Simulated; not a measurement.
## NbSn₇O₁₆: field-gradient calculation (part 3 of 3)

Continued. System: NbSn₇O₁₆ (defect cell, 24 atoms in the cell). Method: DFT, r2SCAN, plane-wave PAW, default files, scalar-relativistic, spin-polarised; cutoff 500 eV, 4×4×4 k-mesh, Fermi–Dirac smearing of 0.01 eV, collinear spins. It belongs to a series of runs on one base structure; here: Nb on a Sn site, charge +0, r2SCAN at the relaxed positions.

Geometry of the input (Å; fractional positions):
```
-4.7380  4.7380  3.1865
4.7380  -4.7380  3.1865
4.7380  4.7380  -3.1865
Nb 0.0000  0.0000  0.0000
Sn 0.5000  0.5000  0.0000
Sn 0.5000  0.0000  0.5000
Sn 0.0000  0.5000  0.5000
Sn 0.5000  0.5000  0.5000
Sn -0.0000  -0.0000  0.5000
Sn 0.0000  0.5000  -0.0000
Sn 0.5000  0.0000  0.0000
O  0.1496  0.1496  0.2993
O  0.6534  0.6534  0.3068
O  0.6506  0.1544  0.8051
O  0.1544  0.6506  0.8051
O  0.6522  0.3478  0.5000
O  0.1522  0.8478  0.5000
O  0.1478  0.3399  -0.0000
O  0.6601  0.8522  -0.0000
O  0.3466  0.3466  0.6932
O  0.8504  0.8504  0.7007
O  0.8456  0.3494  0.1949
O  0.3494  0.8456  0.1949
O  0.3478  0.6522  0.5000
O  0.8478  0.1522  0.5000
O  0.8522  0.6601  -0.0000
O  0.3399  0.1478  0.0000
```

## File populations.tsv, continued
```
10	O	1_2P	-	2.565015	2.562817
11	O	0_2S	-	0.861984	0.861345
11	O	1_2P	-	2.565015	2.562817
12	O	0_2S	-	0.861480	0.861440
12	O	1_2P	-	2.564714	2.564217
13	O	0_2S	-	0.861480	0.861440
13	O	1_2P	-	2.564714	2.564217
14	O	0_2S	-	0.860860	0.860705
14	O	1_2P	-	2.525657	2.532676
15	O	0_2S	-	0.860860	0.860705
15	O	1_2P	-	2.525657	2.532676
16	O	0_2S	-	0.863019	0.860340
16	O	1_2P	-	2.568270	2.558018
17	O	0_2S	-	0.862419	0.862355
17	O	1_2P	-	2.526162	2.534281
18	O	0_2S	-	0.861984	0.861345
18	O	1_2P	-	2.565015	2.562817
19	O	0_2S	-	0.861984	0.861345
19	O	1_2P	-	2.565015	2.562817
20	O	0_2S	-	0.861480	0.861440
20	O	1_2P	-	2.564714	2.564217
21	O	0_2S	-	0.861480	0.861440
21	O	1_2P	-	2.564714	2.564217
22	O	0_2S	-	0.860860	0.860705
22	O	1_2P	-	2.525657	2.532676
23	O	0_2S	-	0.860860	0.860705
23	O	1_2P	-	2.525657	2.532676
```

## File v_z.tsv
```
# z_ang	v_es[eV]	v_tot_up[eV]	v_tot_dn[eV]
# format = dft-planar-average/11
# xc	r2scan
# density_cutoff_ev	2000
# datasets	Nb=:simpson_from_first_knot:soft:shift=0	Sn=:simpson_from_first_knot:soft:shift=0	O=:simpson_from_first_knot:soft:shift=0
# lattice	-4.738000000	4.738000000	3.186500000
# lattice	4.738000000	-4.738000000	3.186500000
# lattice	4.738000000	4.738000000	-3.186500000
# sites	24
# site	41	0.000000000	0.000000000	0.000000000
# site	50	0.000000000	0.000000000	3.186500000
# site	50	0.000000000	4.738000000	0.000000000
# site	50	4.738000000	0.000000000	0.000000000
# site	50	2.369000000	2.369000000	1.593250000
# site	50	2.369000000	2.369000000	-1.593250000
# site	50	2.369000000	-2.369000000	1.593250000
# site	50	-2.369000000	2.369000000	1.593250000
# site	8	1.417885145	1.417885145	0.000000000
# site	8	1.453674305	1.453674305	3.186500000
# site	8	1.463394394	6.165550442	0.000000000
# site	8	6.165550442	1.463394394	0.000000000
# site	8	0.926914305	3.811085695	1.593250000
# site	8	5.664914305	-0.926914305	1.593250000
# site	8	0.910501695	-0.910501695	1.554109685
# site	8	0.910501695	-0.910501695	4.818890315
# site	8	3.284325695	3.284325695	0.000000000
# site	8	3.320114855	3.320114855	3.186500000
# site	8	-1.427550442	3.274605606	3.186500000
# site	8	3.274605606	-1.427550442	3.186500000
# site	8	3.811085695	0.926914305	1.593250000
# site	8	-0.926914305	5.664914305	1.593250000
# site	8	-0.910501695	0.910501695	4.818890315
# site	8	-0.910501695	0.910501695	1.554109685
0.000000	2.989266e-1	-1.688273e1	-1.665038e1
0.123661	4.565536e-1	-1.656055e1	-1.633537e1
0.247321	9.392473e-1	-1.553792e1	-1.532924e1
0.370982	1.752865e0	-1.379744e1	-1.361877e1
0.494643	2.944457e0	-1.141287e1	-1.127229e1
0.618303	4.573482e0	-8.548362e0	-8.438380e0
0.741964	6.244029e0	-5.708961e0	-5.626207e0
0.865625	7.497949e0	-3.438315e0	-3.370686e0
0.989285	8.560158e0	-1.701127e0	-1.643925e0
1.112946	9.534036e0	-2.566471e-1	-2.247718e-1
1.236607	1.023489e1	8.147118e-1	8.289667e-1
1.360267	1.074202e1	1.453195e0	1.457542e0
1.483928	1.108865e1	1.745189e0	1.737190e0
1.607589	1.119802e1	1.697867e0	1.692732e0
1.731250	1.119660e1	1.606527e0	1.605303e0
1.854910	1.119931e1	1.628404e0	1.625618e0
1.978571	1.120477e1	1.642093e0	1.642916e0
2.102232	1.121695e1	1.778025e0	1.777302e0
2.225892	1.109966e1	1.825118e0	1.822931e0
2.349553	1.074573e1	1.497474e0	1.496221e0
2.473214	1.025475e1	8.648232e-1	8.620030e-1
2.596874	9.556945e0	-1.797315e-1	-1.809660e-1
2.720535	8.613007e0	-1.572907e0	-1.573834e0
2.844196	7.683727e0	-3.164981e0	-3.165355e0
2.967856	6.707551e0	-5.146146e0	-5.144604e0
3.091517	5.482777e0	-7.531374e0	-7.529736e0
3.215178	4.453785e0	-9.812393e0	-9.808259e0
3.338838	3.899974e0	-1.161154e1	-1.160737e1
3.462499	3.647492e0	-1.284981e1	-1.284771e1
3.586160	3.548760e0	-1.353548e1	-1.353215e1
3.709820	3.527421e0	-1.374263e1	-1.373816e1
3.833481	3.548760e0	-1.353548e1	-1.353215e1
3.957142	3.647492e0	-1.284981e1	-1.284771e1
4.080802	3.899974e0	-1.161154e1	-1.160737e1
4.204463	4.453785e0	-9.812393e0	-9.808259e0
4.328124	5.482777e0	-7.531374e0	-7.529736e0
4.451785	6.707551e0	-5.146146e0	-5.144604e0
4.575445	7.683727e0	-3.164981e0	-3.165355e0
4.699106	8.613007e0	-1.572907e0	-1.573834e0
4.822767	9.556945e0	-1.797315e-1	-1.809660e-1
4.946427	1.025475e1	8.648232e-1	8.620030e-1
5.070088	1.074573e1	1.497474e0	1.496221e0
5.193749	1.109966e1	1.825118e0	1.822931e0
5.317409	1.121695e1	1.778025e0	1.777302e0
5.441070	1.120477e1	1.642093e0	1.642916e0
5.564731	1.119931e1	1.628404e0	1.625618e0
5.688391	1.119660e1	1.606527e0	1.605303e0
5.812052	1.119802e1	1.697867e0	1.692732e0
5.935713	1.108865e1	1.745189e0	1.737190e0
6.059373	1.074202e1	1.453195e0	1.457542e0
6.183034	1.023489e1	8.147118e-1	8.289667e-1
6.306695	9.534036e0	-2.566471e-1	-2.247718e-1
6.430355	8.560158e0	-1.701127e0	-1.643925e0
6.554016	7.497949e0	-3.438315e0	-3.370686e0
6.677677	6.244029e0	-5.708961e0	-5.626207e0
6.801337	4.573482e0	-8.548362e0	-8.438380e0
6.924998	2.944457e0	-1.141287e1	-1.127229e1
7.048659	1.752865e0	-1.379744e1	-1.361877e1
7.172319	9.392473e-1	-1.553792e1	-1.532924e1
7.295980	4.565536e-1	-1.656055e1	-1.633537e1
```

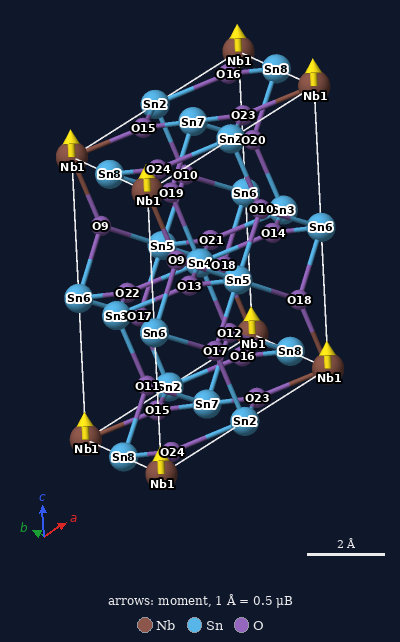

Fig. 1: Magnetic moments of the sites as yellow arrows (ball-and-stick view of the reduced cell, seen slightly off an axis; atoms are numbered from 1 in the order of the input); small moments hardly show. The run is collinear, so the axis drawn is arbitrary. Site moments: Nb1 (0.37 μB). They are counted near the atoms and needn't add up to the moment of the cell.

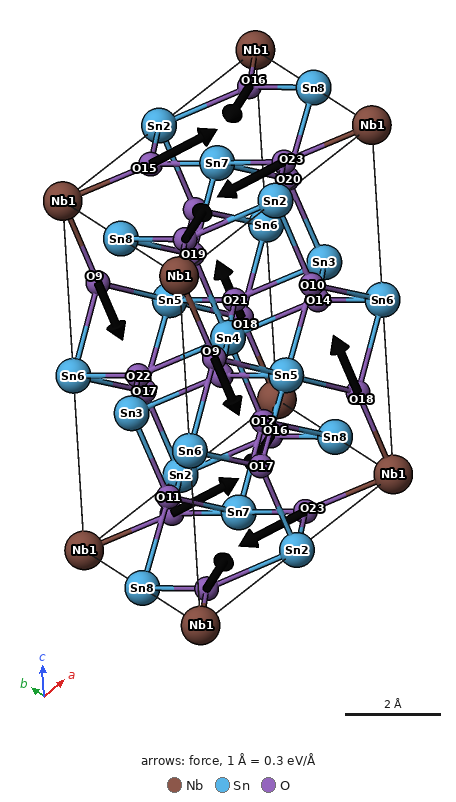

Fig. 2: Forces on the atoms as black arrows (ball-and-stick view of the reduced cell, seen slightly off an axis; atoms are numbered from 1 in the order of the input); the smallest are left out. The largest act on O15, O16, O23, O24 (0.49 eV/Å); O9, O18 (0.43 eV/Å). The geometry is not a stationary point of this energy.

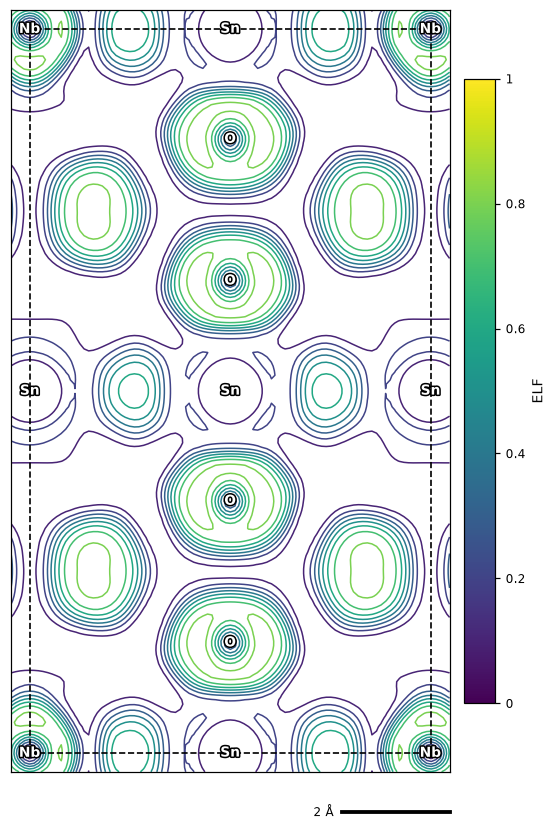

Fig. 3: ELF on the (110) plane of the calculation cell. Sn–O (2.04 Å): the ELF is about 0.25 at the midpoint. The strong features right at Nb lie inside the PAW spheres (semicore, d or f shells) and say nothing about bonding. In a PAW calculation such maps are meaningful between the atoms, not at the nuclei.

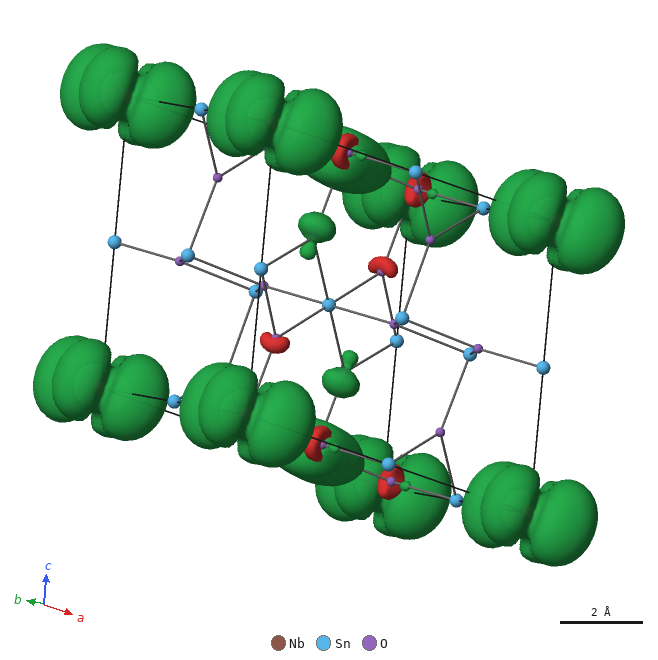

Fig. 4: Isosurfaces of the spin density (up minus down) at +0.01 (green) and −0.01 e/Å³ (red), seen at an oblique angle. Sticks mark near contacts. The outline is the calculation cell. The largest spin moments sit on Nb: +0.4 μB in one cell of 24 atoms: a single local moment. The cell of the calculation (24 atoms) carries 0.8 μB net.

## Results in brief

- outcome: converged
- electrons treated: 207
- free energy: −55937.1396 eV
- Fermi energy: 12.346 eV
- net moment of the cell: 0.84 μB
- integrated absolute moment: 0.95 μB
- pressure: 4.14 GPa
- field gradient V_zz (10²¹ V/m²): Nb −8.93, Sn 5.55, Sn 5.81, Sn 5.81, Sn 7.34, Sn 7.34, Sn 5.24, Sn 5.24 (the first 8 of 24 sites)
- largest force (length of the vector): 0.494 eV/Å
- wall time: 3.4 min (CPU time 13 min)
- peak memory: 2.8 GiB

Warnings of the run: the field gradients leave out spin–orbit coupling; no lower state was ruled out.

Hardware used: 4 threads of Arm Neoverse N1. The host was shared, and the program was a development build.
